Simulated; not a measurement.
## Electronic structure of ClGeH$_{3}$···H$_{2}$O in real space

The calculation's input:

```
crystal:
  periodic: [false, false, false]
  atoms:
    - { symbol: Ge, position_ang: [0.422015, -0.255141, -0.401657] }
    - { symbol: O, position_ang: [-0.63062, -0.102947, 2.374812] }
    - { symbol: H, position_ang: [-1.223092, -0.859213, 2.457699] }
    - { symbol: H, position_ang: [1.028242, -0.3289, -1.8157] }
    - { symbol: H, position_ang: [0.558391, 1.147162, 0.187712] }
    - { symbol: H, position_ang: [-0.998444, -0.822999, -0.411673] }
    - { symbol: Cl, position_ang: [1.698092, -1.614841, 0.784245] }
    - { symbol: H, position_ang: [0.246115, -0.494623, 2.582262] }
basis:
  gaussian: { orbitals: def2-SVP }
hamiltonian:
  xc: pbe0
relax:
  f_tol: 0.03
  max_steps: 50
output:
  orbitals: {}
```

Run with:

```sh
dft run input.yaml --threads 2 --pin off --max-ram 3072MiB --backend cpu --events-out ev --progress --plain --runs-dir out
```

The fields are those of the relaxed geometry.

All numbers below come from RKS PBE0/def2-SVP.

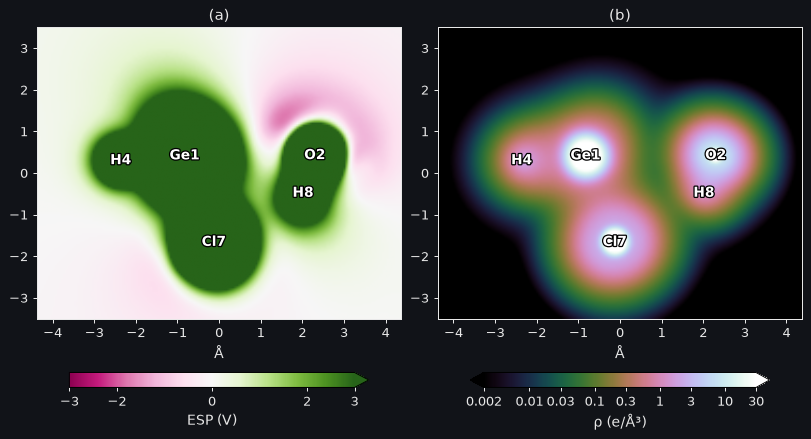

Figure 1. (a) electrostatic potential; (b) electron density on the plane of atoms H4, Ge1 and Cl7.

Q: Describe what can be read from this map.

A: The section cuts through Ge, O, H and Cl sites. Cl7···H8 (2.46 Å): the density falls to about 0.11 e/Å³ on the way: a closed-shell contact with the geometry of a hydrogen bond. Ge–Cl (2.19 Å): ρ at the midpoint is about 0.68 e/Å³. O–H (0.97 Å): ρ is about 3.7 e/Å³ halfway. Ge–H (1.54 Å): ρ at the midpoint is about 1.1 e/Å³. Outside the dense part of the complex the potential is most negative (−1.8 V) near O2.

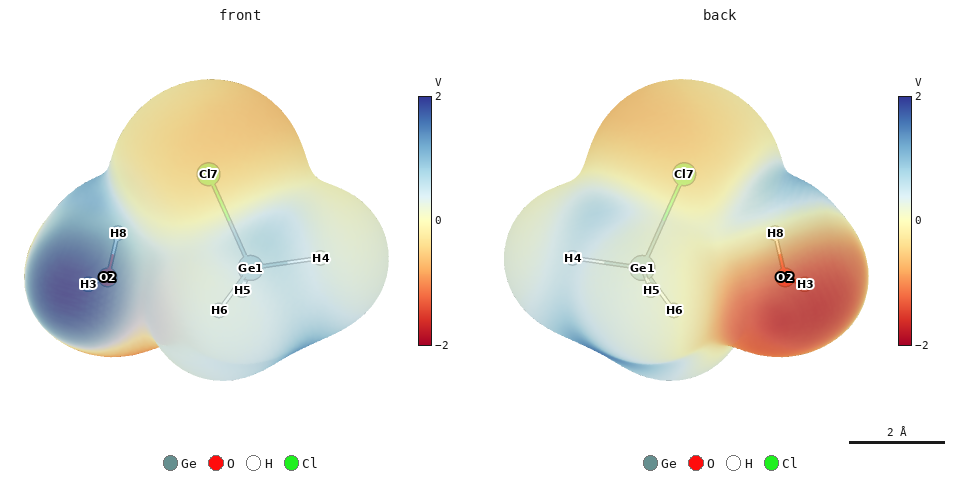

Figure 2. The electrostatic potential painted on the density surface at 0.001 e/bohr³, seen from the front and from behind; the colour scale runs from red (negative) to blue (positive).

Q: Describe the electrostatic potential map.

A: The most negative region (about −1.5 V, or −35 kcal/mol for a unit charge) lies over O2, the most positive (about +1.8 V, or +42 kcal/mol for a unit charge) over H3. O2 is a likely acceptor of a hydrogen bond.

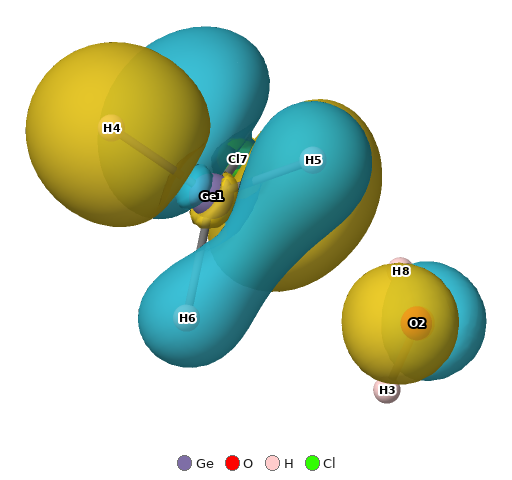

Figure 3. The HOMO−1 at ±0.08 Å⁻³ᐟ² (yellow and cyan are the two phases), seen at an oblique angle.

Q: What is the character of this orbital?

A: It lies mainly on Cl7 (about 55 %), Ge1 (about 15 %), H4 (about 15 %) and O2 (about 10 %). Its energy is −8.72 eV.

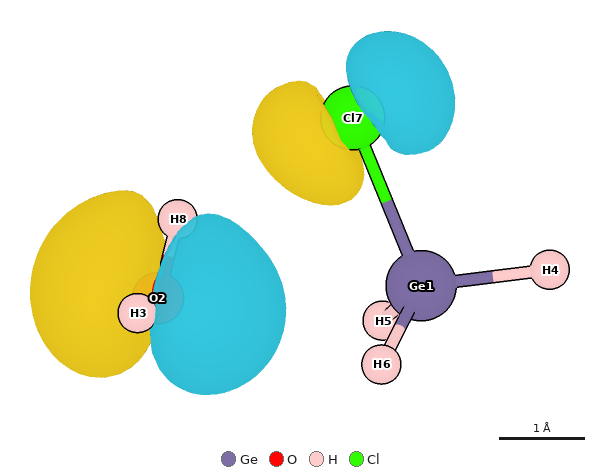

Figure 4. The HOMO at ±0.1 Å⁻³ᐟ² (yellow and cyan are the two phases), seen across its widest extent.

Q: Where does this orbital lie, and at what energy?

A: It lies mainly on O2 (about 75 %) and Cl7 (about 10 %); largely a lone pair of O2. Its energy is −8.55 eV.

The PBE0/def2-SVP relaxation behind this (8 atoms in its input) needed 13 s on 2 threads of Arm Neoverse V2, with a peak memory of 0.19 GiB. The host was shared, so the time is rough. The program was a development build.
